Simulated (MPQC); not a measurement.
# CH2Cl (SMILES [CH2]Cl) at ROB3LYP/pc-0-aug

What is the energy difference between two shapes of CH2Cl at ROB3LYP/pc-0-aug? 

The calculation is run with MPQC 2.3.1.

3 further runs of the same task are left out: 3 set aside as unsound or not needed.

### 1 The molecule

CH2Cl has 4 atoms, charge 0, and is taken as a doublet. As SMILES, `[CH2]Cl`. The shape is that of a GFN2-xTB optimisation.

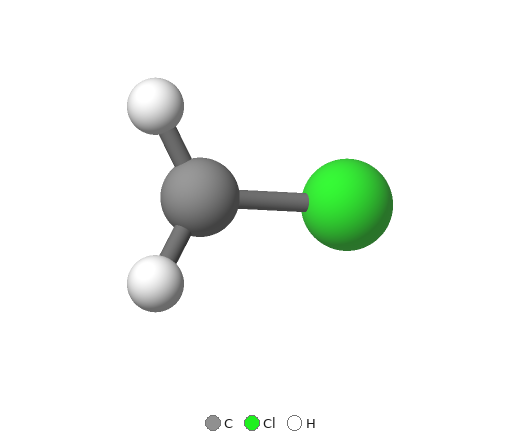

The structure, seen from a chosen angle (carbon grey, chlorine green, hydrogen white).

### 2 The energy at ROB3LYP/pc-0-aug

The input, input.in:

```
% CH2Cl
molecule<Molecule>: (
  symmetry = c1
  unit = angstrom
  { atoms geometry } = {
    C  [ 0.038520      -0.131580      -0.090920 ]
    Cl [ -0.352330       1.207200       0.838040 ]
    H  [ -0.559980      -1.012510       0.008740 ]
    H  [ 0.873790      -0.063110      -0.755860 ]
  }
)
basis<GaussianBasisSet>: (
  name = "pc-0-aug"
  molecule = $:molecule
)
mpqc: (
  checkpoint = no
  savestate = no
  restart = no
  do_energy = yes
  do_gradient = no
  optimize = no
  mole<HSOSKS>: (
    molecule = $:molecule
    basis = $:basis
    total_charge = 0
    multiplicity = 2
    memory = 1000000000
    print_evals = yes
    print_npa = yes
    maxiter = 60
    functional<StdDenFunctional>: ( name = "B3LYP" )
    integrator<RadialAngularIntegrator>: ( grid = xfine )
    guess_wavefunction<HSOSHF>: (
      molecule = $:molecule
      total_charge = 0
      multiplicity = 2
      memory = 1000000000
      value_accuracy = 1e-3
      basis<GaussianBasisSet>: (
        name = "STO-3G"
        molecule = $:molecule
      )
    )
  )
)
```

Started as:

```
$ mpqc input.in > input.out
```

What it wrote, shortened:

```text
MPQC: Massively Parallel Quantum Chemistry
[...]
      HSOSSCF::init: total charge = 0
[...]
      iter     1 energy = -492.7935299526 delta = 5.85212e-01
[...]
  Integrated electron density error = -0.000156870381
  iter     1 energy = -498.7976469400 delta = 2.51567e-01
  Integrated electron density error = 0.000034755757
  iter     2 energy = -499.1449053653 delta = 3.68068e-02
[...]
  Integrated electron density error = -0.000000030124
  iter     9 energy = -499.1551739504 delta = 2.12328e-05
  Integrated electron density error = -0.000000030120
  iter    10 energy = -499.1551739580 delta = 9.22753e-06
  Integrated electron density error = -0.000000030118
  iter    11 energy = -499.1551739593 delta = 3.33559e-06
  Integrated electron density error = -0.000000030470
  iter    12 energy = -499.1551739590 delta = 1.34210e-06
[...]
  LUMO is    14   A =  -0.006986
  total scf energy = -499.1551739590
Value of the MolecularEnergy: -499.1551739590
[...]
        symmetry = c1
[...]
        nbasis = 36
[...]
```

Wall time 12 s (1 thread of Intel Xeon at 2.50GHz (Skylake/Cascade Lake), shared host); peak memory 0.2 GiB.

### 3 The distorted shape

The input, job.in:

```
molecule<Molecule>: (
    symmetry = c1
    unit = angstrom
    { atoms geometry } = {
        C  [ 0.027362    -0.116304    -0.187517 ]
        Cl [ -0.340797     1.199245     0.866852 ]
        H  [ -0.591607    -1.079325     0.064212 ]
        H  [ 0.874433    -0.052558    -0.768876 ]
    }
)
basis<GaussianBasisSet>: (
    name = "pc-0-aug"
    molecule = $:molecule
)
mpqc: (
    checkpoint = no
    savestate = no
    restart = no
    do_energy = yes
    do_gradient = no
    optimize = no
    mole<HSOSKS>: (
        molecule = $:molecule
        basis = $:basis
        total_charge = 0
        multiplicity = 2
        memory = 1000000000
        print_evals = yes
        print_npa = yes
        maxiter = 60
        functional<StdDenFunctional>: ( name = "B3LYP" )
        integrator<RadialAngularIntegrator>: ( grid = xfine )
        guess_wavefunction<HSOSHF>: (
            molecule = $:molecule
            total_charge = 0
            multiplicity = 2
            memory = 1000000000
            value_accuracy = 1e-3
            basis<GaussianBasisSet>: (
                name = "STO-3G"
                molecule = $:molecule
            )
        )
    )
)
```

Started as:

```
$ mpqc job.in > job.out
```

What it wrote, shortened:

```text
MPQC: Massively Parallel Quantum Chemistry
[...]
      HSOSSCF::init: total charge = 0
[...]
      iter     1 energy = -492.7736901736 delta = 5.86233e-01
[...]
  Integrated electron density error = -0.000177909613
  iter     1 energy = -498.7928377399 delta = 2.51890e-01
  Integrated electron density error = 0.000011869587
  iter     2 energy = -499.1425373793 delta = 3.61298e-02
[...]
  Integrated electron density error = 0.000000137550
  iter     9 energy = -499.1533681955 delta = 2.16695e-05
  Integrated electron density error = 0.000000137548
  iter    10 energy = -499.1533682060 delta = 9.74277e-06
  Integrated electron density error = 0.000000137548
  iter    11 energy = -499.1533682075 delta = 3.49751e-06
  Integrated electron density error = 0.000000137233
  iter    12 energy = -499.1533682074 delta = 1.42079e-06
[...]
  LUMO is    14   A =  -0.011413
  total scf energy = -499.1533682074
Value of the MolecularEnergy: -499.1533682074
[...]
        symmetry = c1
[...]
        nbasis = 36
[...]
```

Wall time 14 s (1 thread of Intel Xeon at 2.50GHz (Skylake/Cascade Lake), shared host); peak memory 0.2 GiB.

### 4 What came out

Level: ROB3LYP/pc-0-aug.

| quantity | value |
| --- | --- |
| first shape: total energy | -499.15517 Eh |
| distorted shape: total energy | -499.15337 Eh |
| energy change with the atoms displaced | 0.049 eV |

In words: With the atoms displaced the energy rises by 0.05 eV (4.7 kJ/mol). The first shape isn't relaxed at this level, so the change isn't measured from a minimum.
